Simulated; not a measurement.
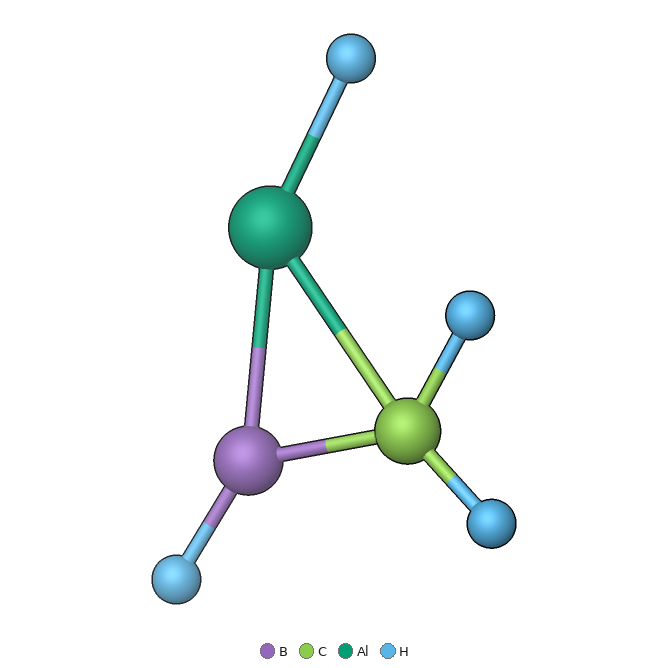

The geometry was computed by an optimisation with PBE0-D4/def2-TZVP. No frequency run is at hand to confirm it as a minimum. Method: RKS PBE0-D4/def2-TZVPP.

### Estimate the LUMO energy (Kohn–Sham orbital).

−1.28 eV.

### Give the HOMO energy (Kohn–Sham orbital) at this level.

−6.80 eV.

### Give the dispersion correction at this level.

−8.3 kJ/mol.

Cost: the PBE0-D4/def2-TZVPP run behind this (7 atoms in its input) took 1.8 s of wall time on 2 threads of Arm Neoverse V2. The host was shared, and the program was a development build.
